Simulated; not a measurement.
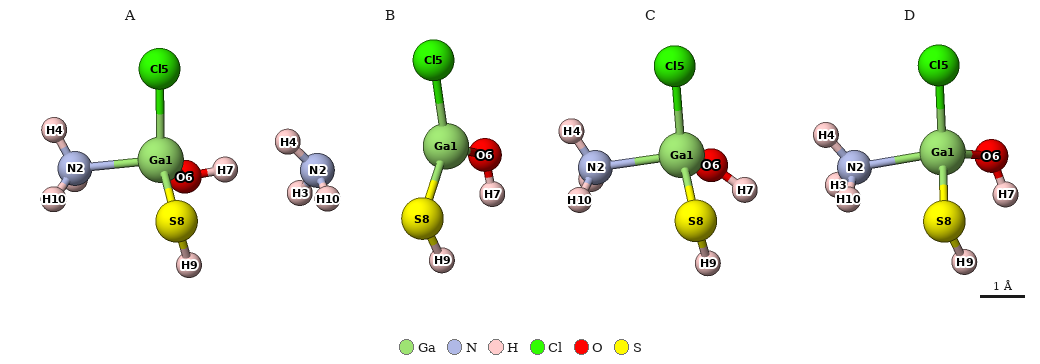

4 geometries from one relaxation of GaNH5SOCl, in shuffled order. Style: ball-and-stick. Shown face on.

The run was meant to prepare an end point of a later path (reaction) calculation, from a guessed geometry; whether the relaxed structure still is that end point isn't judged here.

Computed with RKS PBE0/def2-SVP. (no spin polarisation; force threshold 0.03 eV/Å; at most 50 steps)

Question: Order the frames from highest to lowest energy.

Answer: B, D, C, A. They are steps 0, 3, 8, 14, at +23.8 kcal/mol, +8.54 kcal/mol, +1.65 kcal/mol relative to the last. Over 12 accepted moves (14 points after the start) the energy falls by 23.8 kcal/mol. The largest force component goes from 0.77 to 0.029 eV/Å. The line search rejected the trial steps at points 6, 12 of the run, counted from 0. The largest move after the best rigid fit is that of O6, 1.07 Å. By element the largest moves are O 1.07 Å, H 0.88 Å, Ga 0.66 Å, N 0.43 Å, S 0.43 Å, Cl 0.40 Å. Near-neighbour distances that change, for instance: Ga1–N2 3.110 → 2.075 Å, Ga1–Cl5 2.140 → 2.188 Å, Ga1–O6 1.776 → 1.806 Å, Ga1–S8 2.256 → 2.229 Å. New bonds form, among them: Ga1–N2 (3.11 → 2.07 Å). Among the angles between lasting bonds that change: O6–Ga1–S8 124.8° → 120.3°. Among other motions, groups turn about Ga1–O6 by about 100°.

Limits of the set-up: the start holds two separate molecules, 2.6 Å apart at their closest, whose relative position is a soft coordinate and is computed without a dispersion correction.

Time and hardware: the PBE0/def2-SVP relaxation behind this (10 atoms in its input) took 29 s of wall time on 4 threads of Intel Xeon Platinum 8488C (Sapphire Rapids), with a peak memory of 0.34 GiB. The command was `dft run input.yaml --threads 4 --pin off --max-ram 5120MiB --backend cpu --events-out ev --progress --plain --runs-dir out`. The host was shared with other jobs. The program was a development build.
